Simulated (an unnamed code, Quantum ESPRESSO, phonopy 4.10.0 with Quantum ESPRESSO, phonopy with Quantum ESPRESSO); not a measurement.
# LaNb (Pm-3m): converging finite-displacement phonons

Which setting is enough for the force constants of LaNb (Pm-3m)?

Program: Quantum ESPRESSO 7.5. Level of theory: DFT PBE, scalar-relativistic, plane waves, PseudoDojo norm-conserving pseudopotentials (first level). Results are calculated unless marked as measured.

The structure was built from a prototype and need not be the compound's stable phase.

### Step 1. The starting structure

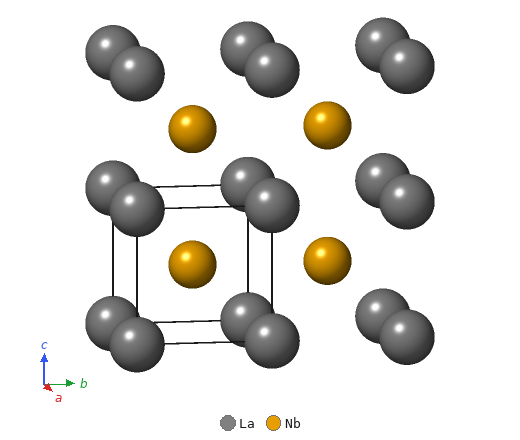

The starting structure, seen slightly off an axis (lanthanum grey, niobium orange). 1×2×2 cells are drawn. Some periodic images of atoms are drawn too.

### Step 2. A first look

A cheap run with smearing and empty bands tells whether the crystal has a gap, which sets the smearing width and the k meshes later on.

This step: DFT PBE, scalar-relativistic, plane waves, PAW; PAW set soft_1 (unnamed code).

input.yaml reads:

```yaml
crystal:
  lattice:
    - [3.73848318, 0.0, 0.0]
    - [0.0, 3.73848318, 0.0]
    - [0.0, 0.0, 3.73848318]
  atoms:
    - { symbol: La, position: [0.0, 0.0, 0.0] }
    - { symbol: Nb, position: [0.5, 0.5, 0.5] }
kpoints:
  mp_grid: { grid: [6, 6, 6] }
hamiltonian:
  xc: pbe
  pseudopotentials: { kind: paw, paw: { folder: soft_1 } }
scf:
  occupations: { method: gaussian, width: 0.1 }
output:
  forces: true
  stress: true
  eigenvalues: true
```

Command:

```bash
$ dft run input.yaml --threads 4 --pin off --max-ram 9216MiB --backend cpu --events-out ev --progress --plain --runs-dir out
```

Numbers of over 12 decimals in the logs are rounded to 6 here.

Log:

```text
Engine: dft, aarch64-unknown-linux-gnu
Pseudopotentials: kind: paw
Pseudopotential: La, paw, valence charge 11, recommended cutoff 420 eV (normal), soft_1/La.paw
Pseudopotential: Nb, paw, valence charge 13, recommended cutoff 420 eV (normal), soft_1/Nb.paw
Functional definition: PBE
  parameter kappa = 0.804
  parameter beta = 0.066725
  exchange = pbe_x(kappa = kappa, mu = beta*pi^2/3)
  correlation = pbe_c(beta = beta)
Crystal: 2 atoms, lattice volume = 52.250 Å³
Basis set: ecut = 420 eV, 1021 PW (Γ), exchange–correlation on 50×50×50 points (8 copies of the dense FFT grid, shifted against one another)
Bands: 16, of which v1, the nominal top of the filled ones, is band 12 counted from 1 (11 counted from 0)
Symmetry: 48 space group operations
Space group: Pm-3m (ITA 221), of the structure as read, at distance tolerance 3.7e-5 Å
k-points: 20 of 216
[...]
E_aug_tail   = 0.000043  (compensation charges beyond the density's cutoff)
  E_ewald      = -2026.339778
  E_smearing   = -0.020892  (= −TS)
  E_closure    = -0.000000  (closes the sum)
  Σ components = -10801.249440   (vs F -10801.249440, Δ=0.00e0)
--- Forces (eV/Å), atoms counted from 1 ---
  atom   1  La    -0.00000000    -0.00000000     0.00000000
  atom   2  Nb     0.00000000    -0.00000000    -0.00000000
  max |Σ_I F_I| component: 1.69e-29 eV/Å
--- Stress (GPa, compression-positive) ---
       -3.015520       0.000000       0.000000
        0.000000      -3.015520       0.000000
        0.000000       0.000000      -3.015520
  P = ⅓ Tr σ = -3.0155 GPa (-30.155 kbar)
--- Band table (eV; the first three rows and the last of 20) ---
  k-point 0: bands = [... 8 lower, 9.7298, 11.2293, 11.2293, 14.4010, 14.4010, 14.4010, 16.6220, 16.6220]
  k-point 1: bands = [... 8 lower, 10.2608, 11.4457, 11.7069, 14.3136, 14.3136, 14.4637, 16.1277, 16.5707]
  k-point 2: bands = [... 8 lower, 11.5087, 12.0411, 12.6858, 14.2516, 14.2516, 14.5912, 14.9763, 16.2136]
  k-point 19: bands = [... 8 lower, 13.1378, 13.1378, 13.1378, 14.1022, 14.1022, 14.1022, 15.9187, 16.1573]
[key lines of the parts left out:]
SCF converged after 8 iterations
Free energy (F): -10801.249440 eV
Fermi energy:    13.903005 eV
```

Wall time 2.4 s (4 threads of Arm Neoverse V1, shared host); peak memory 0.36 GiB; 3.1 s of CPU time.

Numbers from this step:

```yaml
pressure: -3.016 GPa
volume_per_atom: 26.12 Å³
gap_on_the_k_mesh: 0 eV
```

No gap opens on this mesh, so smearing is kept; the start stands at -3.0 GPa.

### Step 3. Relaxing the cell, Quantum ESPRESSO PBE

A level has its own equilibrium cell, which is sought here. Plane waves with PseudoDojo NC potentials: the basis doesn't move with the atoms and converges with the cutoff.

This step: DFT PBE, scalar-relativistic, plane waves, PseudoDojo norm-conserving pseudopotentials (Quantum ESPRESSO 7.5).

relax.py reads:

```python
import os
import numpy as np
from ase.io import read, write
from ase.calculators.espresso import Espresso, EspressoProfile
from ase.constraints import FixSymmetry
from ase.optimize import BFGS
from ase.filters import FrechetCellFilter

def calculator(label):
    return Espresso(profile=EspressoProfile(command='mpirun -n 4 pw.x -nk 4', pseudo_dir=os.path.abspath('pseudo')), directory=label,
                    pseudopotentials={'La': 'La.upf', 'Nb': 'Nb.upf'}, kpts=(12, 12, 12),
                    input_data=dict(ecutwfc=115.0, ecutrho=460.0, occupations='smearing', smearing='fd', degauss=0.00735, conv_thr=1e-10,
                                    mixing_beta=0.7, electron_maxstep=200, tprnfor=True, tstress=True, disk_io='none'))

atoms = read('POSCAR')
atoms.set_constraint(FixSymmetry(atoms, symprec=1e-3))
atoms.calc = calculator('relax')
opt = BFGS(FrechetCellFilter(atoms), trajectory='relax.traj')
if not opt.run(fmax=0.002, steps=80):
    raise RuntimeError('relaxation not converged')
print('cell', atoms.cell.cellpar().round(4), 'volume per atom', round(atoms.get_volume() / len(atoms), 4))
```

POSCAR reads:

```
La Nb
 1.0000000000000000
     3.7384831799999998    0.0000000000000000    0.0000000000000000
     0.0000000000000000    3.7384831799999998    0.0000000000000000
     0.0000000000000000    0.0000000000000000    3.7384831799999998
 La  Nb 
   1   1
Direct
  0.0000000000000000  0.0000000000000000  0.0000000000000000
  0.5000000000000000  0.5000000000000000  0.5000000000000000
```

Command:

```bash
$ python relax.py
```

Log:

```text
[clock times left out]
Step          Energy          fmax
BFGS:    0    -2648.883858        0.370021
BFGS:    1    -2648.889154        0.299562
BFGS:    2    -2648.898980        0.009226
BFGS:    3    -2648.898990        0.000299
cell [ 3.6882  3.6882  3.6882 90.     90.     90.    ] volume per atom 25.0848
```

Relaxation path:

```
step  energy less that of the first step (eV)  volume (Å³)
   1                                   0.0000        52.25
   2                                  -0.0053        51.84
   3                                  -0.0151        50.12
   4                                  -0.0151        50.17
```

```
conventional cell, symmetrised  before  after  change
                         a (Å)   3.738  3.688  -1.3 %
                         b (Å)   3.738  3.688  -1.3 %
                         c (Å)   3.738  3.688  -1.3 %
              volume (Å³/atom)   26.12  25.08  -4.0 %
```

The relaxed structure:

```xyz
2
Lattice="3.6882 0.0000 0.0000 0.0000 3.6882 0.0000 0.0000 0.0000 3.6882" Properties=species:S:1:pos:R:3 pbc="T T T"
La    0.0000    0.0000    0.0000
Nb    1.8441    1.8441    1.8441
```

Worked out from the results:

```
volume per atom : 25.08 Å³
```

The cutoff is raised for this step, since the stress converges more slowly than the forces and a low one would shrink the cell.

### Step 4. Displaced cells, k mesh 16×16×16

At the zone centre all cells move alike, so single atoms of the unit cell are moved, by 0.02 Å along the few directions that symmetry leaves unlike.

forces.py reads:

```python
import os
import numpy as np
from ase.io import read, write
from ase.calculators.espresso import Espresso, EspressoProfile
from glob import glob

def calculator(label):
    return Espresso(profile=EspressoProfile(command='mpirun -n 4 pw.x -nk 4', pseudo_dir=os.path.abspath('pseudo')), directory=label,
                    pseudopotentials={'La': 'La.upf', 'Nb': 'Nb.upf'}, kpts=(16, 16, 16),
                    input_data=dict(ecutwfc=100.0, ecutrho=400.0, occupations='smearing', smearing='fd', degauss=0.00735, conv_thr=1e-10,
                                    mixing_beta=0.7, electron_maxstep=200, tprnfor=True, tstress=False, disk_io='none'))

forces = []
for name in sorted(glob('POSCAR-*')):
    atoms = read(name, format='vasp')
    atoms.calc = calculator(name.replace('POSCAR', 'disp'))
    forces.append(atoms.get_forces())
    print(name, 'energy', round(atoms.get_potential_energy(), 6), 'eV  largest force', round(float(abs(forces[-1]).max()), 5), 'eV/A', flush=True)
np.save('forces.npy', np.array(forces))
```

POSCAR reads:

```
La Nb
 1.0000000000000000
     3.6881899000000007    0.0000000000000000    0.0000000000000000
     0.0000000000000000    3.6881899000000007    0.0000000000000000
     0.0000000000000000    0.0000000000000000    3.6881899000000007
 La  Nb 
   1   1
Direct
  0.0000000000000000  0.0000000000000000  0.0000000000000000
  0.5000000000000000  0.5000000000000000  0.5000000000000000
```

displace.py reads:

```python
import phonopy
from phonopy.interface.calculator import read_crystal_structure, write_supercells_with_displacements

cell, info = read_crystal_structure('POSCAR', interface_mode='vasp')
ph = phonopy.Phonopy(cell, supercell_matrix=[1, 1, 1], primitive_matrix='P')
ph.generate_displacements(distance=0.02)
write_supercells_with_displacements('vasp', ph.supercell, ph.supercells_with_displacements)
ph.save('phonopy_disp.yaml')
print(len(ph.supercells_with_displacements), 'displaced supercells of', len(ph.supercell), 'atoms')
```

Command:

```bash
$ python displace.py
$ python forces.py
```

Log:

```text
POSCAR-001 energy -2648.897354 eV  largest force 0.07073 eV/A
POSCAR-002 energy -2648.897354 eV  largest force 0.07073 eV/A
```

The largest force component is 0.071 eV/Å.

### Step 5. From forces to phonons, k mesh 16×16×16

Forces over shifts give the constants, symmetry fills in the rest, and the drift of the forces is removed so that the acoustic modes vanish at Γ.

phonons.py reads:

```python
import numpy as np
import phonopy

ph = phonopy.load('phonopy_disp.yaml', produce_fc=False, is_nac=False)
f = np.load('forces.npy')
ph.forces = f - f.mean(axis=1, keepdims=True)
ph.produce_force_constants()
ph.symmetrize_force_constants()
ph.run_qpoints([[0, 0, 0]])
print('THz', np.round(ph.qpoints.frequencies[0], 3))
ph.set_irreps([0, 0, 0], degeneracy_tolerance=0.05)
ph.show_irreps()
```

Command:

```bash
$ python phonons.py
```

Log:

```text
THz [-0.   -0.   -0.    3.94  3.94  3.94]

-------------------------------
  Irreducible representations
-------------------------------
q-point: [0. 0. 0.]
Point group: m-3m
Point group at q-point: m-3m

Original rotation matrices:

     1         2         3         4         5         6
 --------  --------  --------  --------  --------  --------
  1  0  0  -1  0  0   0 -1  0   0  1  0  -1  0  0   1  0  0
  0  1  0   0 -1  0   1  0  0  -1  0  0   0 -1  0   0  1  0
  0  0  1   0  0 -1   0  0  1   0  0 -1   0  0  1   0  0 -1

     7         8         9        10        11        12
 --------  --------  --------  --------  --------  --------
  0  1  0   0 -1  0   1  0  0  -1  0  0   0 -1  0   0  1  0
 -1  0  0   1  0  0   0 -1  0   0  1  0  -1  0  0   1  0  0
  0  0  1   0  0 -1   0  0 -1   0  0  1   0  0 -1   0  0  1

    13        14        15        16        17        18
 --------  --------  --------  --------  --------  --------
 -1  0  0   1  0  0   0  1  0   0 -1  0   0  0  1   0  0 -1
  0  1  0   0 -1  0   1  0  0  -1  0  0   1  0  0  -1  0  0
  0  0 -1   0  0  1   0  0 -1   0  0  1   0  1  0   0 -1  0

    19        20        21        22        23        24
 --------  --------  --------  --------  --------  --------
  0  0  1   0  0 -1   0  0  1   0  0 -1   0  0  1   0  0 -1
  0 -1  0   0  1  0  -1  0  0   1  0  0   0  1  0   0 -1  0
  1  0  0  -1  0  0   0 -1  0   0  1  0  -1  0  0   1  0  0

    25        26        27        28        29        30
 --------  --------  --------  --------  --------  --------
  0  0 -1   0  0  1   0  0 -1   0  0  1   0  0 -1   0  0  1
  1  0  0  -1  0  0   0 -1  0   0  1  0  -1  0  0   1  0  0
  0 -1  0   0  1  0  -1  0  0   1  0  0   0  1  0   0 -1  0

    31        32        33        34        35        36
 --------  --------  --------  --------  --------  --------
  0  0 -1   0  0  1   0  1  0   0 -1  0   1  0  0  -1  0  0
[...]
37        38        39        40        41        42
 --------  --------  --------  --------  --------  --------
[...]
43        44        45        46        47        48
 --------  --------  --------  --------  --------  --------
[...]
Transformation matrix:

 1.000  0.000  0.000
 0.000  1.000  0.000
 0.000  0.000  1.000

Rotation matrices after transformation matrix:

     E         i        C4        S4       C4^2       sgh
 --------  --------  --------  --------  --------  --------
[...]
C4        S4       C4^2       sgh       C2        sgd
 --------  --------  --------  --------  --------  --------
[...]
C4^2       sgh       C2        sgd       C3        S6
 --------  --------  --------  --------  --------  --------
[...]
C2        sgd       C3        S6        C4        S4
 --------  --------  --------  --------  --------  --------
[...]
C3        S6        C2        sgd       C3        S6
 --------  --------  --------  --------  --------  --------
[...]
C4        S4        C3        S6        C4        S4
 --------  --------  --------  --------  --------  --------
[...]
0  1  0   0 -1  0   0  0  1   0  0 -1   0  0  1   0  0 -1
  1  0  0  -1  0  0   1  0  0  -1  0  0   0 -1  0   0  1  0

    C3        S6        C2        sgd       C3        S6
 --------  --------  --------  --------  --------  --------
  0 -1  0   0  1  0  -1  0  0   1  0  0   0 -1  0   0  1  0
  0  0  1   0  0 -1   0  0  1   0  0 -1   0  0 -1   0  0  1
 -1  0  0   1  0  0   0  1  0   0 -1  0   1  0  0  -1  0  0

    C2        sgd       C3        S6        C4        S4
 --------  --------  --------  --------  --------  --------
 -1  0  0   1  0  0   0  1  0   0 -1  0   1  0  0  -1  0  0
  0  0 -1   0  0  1   0  0 -1   0  0  1   0  0 -1   0  0  1
  0 -1  0   0  1  0  -1  0  0   1  0  0   0  1  0   0 -1  0

Character table:

  1 (  -0.000): T1u
    ( 3,   0.0) ( 3, 180.0) ( 1,   0.0) ( 1, 180.0) ( 1, 180.0) ( 1,   0.0)
    ( 1,   0.0) ( 1, 180.0) ( 1, 180.0) ( 1,   0.0) ( 1, 180.0) ( 1,   0.0)
    ( 1, 180.0) ( 1,   0.0) ( 1, 180.0) ( 1,   0.0) ( 0,   0.0) ( 0,   0.0)
    ( 1, 180.0) ( 1,   0.0) ( 0,   0.0) ( 0,   0.0) ( 1,   0.0) ( 1, 180.0)
    ( 0,   0.0) ( 0,   0.0) ( 1, 180.0) ( 1,   0.0) ( 0,   0.0) ( 0,   0.0)
    ( 1,   0.0) ( 1, 180.0) ( 0,   0.0) ( 0,   0.0) ( 1,   0.0) ( 1, 180.0)
    ( 0,   0.0) ( 0,   0.0) ( 1, 180.0) ( 1,   0.0) ( 0,   0.0) ( 0,   0.0)
    ( 1, 180.0) ( 1,   0.0) ( 0,   0.0) ( 0,   0.0) ( 1,   0.0) ( 1, 180.0)

  4 (   3.940): T1u
    ( 3,   0.0) ( 3, 180.0) ( 1,   0.0) ( 1, 180.0) ( 1, 180.0) ( 1,   0.0)
    ( 1,   0.0) ( 1, 180.0) ( 1, 180.0) ( 1,   0.0) ( 1, 180.0) ( 1,   0.0)
    ( 1, 180.0) ( 1,   0.0) ( 1, 180.0) ( 1,   0.0) ( 0,   0.0) ( 0,   0.0)
    ( 1, 180.0) ( 1,   0.0) ( 0,   0.0) ( 0,   0.0) ( 1,   0.0) ( 1, 180.0)
    ( 0,   0.0) ( 0,   0.0) ( 1, 180.0) ( 1,   0.0) ( 0,   0.0) ( 0,   0.0)
    ( 1,   0.0) ( 1, 180.0) ( 0,   0.0) ( 0,   0.0) ( 1,   0.0) ( 1, 180.0)
    ( 0,   0.0) ( 0,   0.0) ( 1, 180.0) ( 1,   0.0) ( 0,   0.0) ( 0,   0.0)
    ( 1, 180.0) ( 1,   0.0) ( 0,   0.0) ( 0,   0.0) ( 1,   0.0) ( 1, 180.0)
```

Numbers from this step:

```yaml
highest_optical_zone_centre_mode_no_lo_to_term: 131.4 cm⁻¹
lowest_optical_zone_centre_mode: 131.4 cm⁻¹
```

No LO-TO term; unit eigenvectors of the mass-weighted matrix. Modes at Γ, with each element's share of the kinetic energy:

```
mode  frequency (cm⁻¹)  symmetry  La %  Nb %
   1               0.0       T1u    60    40
   2               0.0       T1u    60    40
   3               0.0       T1u    60    40
   4             131.4       T1u    40    60
   5             131.4       T1u    40    60
   6             131.4       T1u    40    60
```

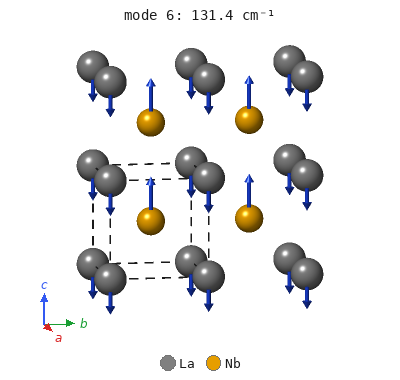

Displacement patterns of mode 6 at Γ; arrows are exaggerated. 1×2×2 cells are drawn. Some periodic images of atoms are drawn too.

The lowest optical mode at Γ lies at 131 cm⁻¹.

### Step 6. Forces on displaced atoms, k mesh 4×4×4

Forces are sums over the zone, so the k mesh is scanned at a fixed cell.

forces.py: that of step 4 with these lines changed.

```diff
@@ -8,3 +8,3 @@
     return Espresso(profile=EspressoProfile(command='mpirun -n 4 pw.x -nk 4', pseudo_dir=os.path.abspath('pseudo')), directory=label,
-                    pseudopotentials={'La': 'La.upf', 'Nb': 'Nb.upf'}, kpts=(16, 16, 16),
+                    pseudopotentials={'La': 'La.upf', 'Nb': 'Nb.upf'}, kpts=(4, 4, 4),
                     input_data=dict(ecutwfc=100.0, ecutrho=400.0, occupations='smearing', smearing='fd', degauss=0.00735, conv_thr=1e-10,
```

POSCAR is that of step 4.

displace.py is that of step 4.

Command:

```bash
$ python displace.py
$ python forces.py
```

Log:

```text
POSCAR-001 energy -2648.935184 eV  largest force 0.09983 eV/A
POSCAR-002 energy -2648.935184 eV  largest force 0.09983 eV/A
```

The largest force component is 0.100 eV/Å.

### Step 7. Force constants by phonopy, k mesh 4×4×4

phonons.py is that of step 5.

Command:

```bash
$ python phonons.py
```

Log:

```text
THz [-0.     0.     0.     4.681  4.681  4.681]

-------------------------------
  Irreducible representations
-------------------------------
q-point: [0. 0. 0.]
Point group: m-3m
Point group at q-point: m-3m

Original rotation matrices:

     1         2         3         4         5         6
 --------  --------  --------  --------  --------  --------
  1  0  0  -1  0  0   0 -1  0   0  1  0  -1  0  0   1  0  0
  0  1  0   0 -1  0   1  0  0  -1  0  0   0 -1  0   0  1  0
  0  0  1   0  0 -1   0  0  1   0  0 -1   0  0  1   0  0 -1

     7         8         9        10        11        12
 --------  --------  --------  --------  --------  --------
[...]
13        14        15        16        17        18
 --------  --------  --------  --------  --------  --------
[...]
37        38        39        40        41        42
[...]
43        44        45        46        47        48
[...]
Transformation matrix:

 1.000  0.000  0.000
 0.000  1.000  0.000
 0.000  0.000  1.000

[...]
C4        S4       C4^2       sgh       C2        sgd
[...]
C4^2       sgh       C2        sgd       C3        S6
[...]
C2        sgd       C3        S6        C4        S4
[...]
C3        S6        C2        sgd       C3        S6
[...]
C4        S4        C3        S6        C4        S4
[...]
C3        S6        C2        sgd       C3        S6
 --------  --------  --------  --------  --------  --------
[...]
C2        sgd       C3        S6        C4        S4
 --------  --------  --------  --------  --------  --------
[...]
0  0 -1   0  0  1   0  0 -1   0  0  1   0  0 -1   0  0  1
  0 -1  0   0  1  0  -1  0  0   1  0  0   0  1  0   0 -1  0

Character table:

  1 (  -0.000): T1u
    ( 3,   0.0) ( 3, 180.0) ( 1,   0.0) ( 1, 180.0) ( 1, 180.0) ( 1,   0.0)
    ( 1,   0.0) ( 1, 180.0) ( 1, 180.0) ( 1,   0.0) ( 1, 180.0) ( 1,   0.0)
    ( 1, 180.0) ( 1,   0.0) ( 1, 180.0) ( 1,   0.0) ( 0,   0.0) ( 0,   0.0)
[...]
4 (   4.681): T1u
[...]
( 0,   0.0) ( 0,   0.0) ( 1, 180.0) ( 1,   0.0) ( 0,   0.0) ( 0,   0.0)
    ( 1, 180.0) ( 1,   0.0) ( 0,   0.0) ( 0,   0.0) ( 1,   0.0) ( 1, 180.0)
```

The highest optical mode goes from 131 cm⁻¹ in the first run to 156 cm⁻¹ in the same cell.

### Step 8. The two compared: Quantum ESPRESSO PBE PseudoDojo 100 (own cell), k 16x16x16 and Quantum ESPRESSO PBE PseudoDojo 100, k 4x4x4

Both runs label their modes, so like is set beside like.

Numbers from this step:

```
root-mean-square difference : 24.71 cm⁻¹
largest difference          : 24.71 cm⁻¹
```

Optical modes, paired by symmetry label. Frequencies side by side, by row:

```
q (reciprocal lattice)  mode  Quantum ESPRESSO PBE PseudoDojo 100 (own cell), k 16x16x16 (cm⁻¹)  Quantum ESPRESSO PBE PseudoDojo 100, k 4x4x4 (cm⁻¹)
                 0 0 0     4                                                              131.4                                                156.1
                 0 0 0     5                                                              131.4                                                156.1
                 0 0 0     6                                                              131.4                                                156.1
```

The largest difference on the solved modes is 24.7 cm⁻¹, 19 % of the first level's highest frequency, on a mode that goes from 131 to 156 cm⁻¹.

### Step 9. Forces on displaced atoms, k mesh 6×6×6

forces.py: that of step 6 with these lines changed.

```diff
@@ -8,3 +8,3 @@
     return Espresso(profile=EspressoProfile(command='mpirun -n 4 pw.x -nk 4', pseudo_dir=os.path.abspath('pseudo')), directory=label,
-                    pseudopotentials={'La': 'La.upf', 'Nb': 'Nb.upf'}, kpts=(4, 4, 4),
+                    pseudopotentials={'La': 'La.upf', 'Nb': 'Nb.upf'}, kpts=(6, 6, 6),
                     input_data=dict(ecutwfc=100.0, ecutrho=400.0, occupations='smearing', smearing='fd', degauss=0.00735, conv_thr=1e-10,
```

POSCAR is that of step 6.

displace.py is that of step 6.

Command:

```bash
$ python displace.py
$ python forces.py
```

Log:

```text
POSCAR-001 energy -2648.891956 eV  largest force 0.07005 eV/A
POSCAR-002 energy -2648.891956 eV  largest force 0.07004 eV/A
```

The largest force component is 0.070 eV/Å.

[end of part 1 of 2]

[Host names and launcher messages were left out of these logs when they were recorded.]

[Logs are printed without paths, hosts, clocks, repeated set-up lines and the standing remarks that a program may print on its own settings, such as how far it seeks lower states.]

[Hosts, paths, dates, database ids (printed as entryN), source tags and the programs' standing remarks are cut or masked in the printed files.]
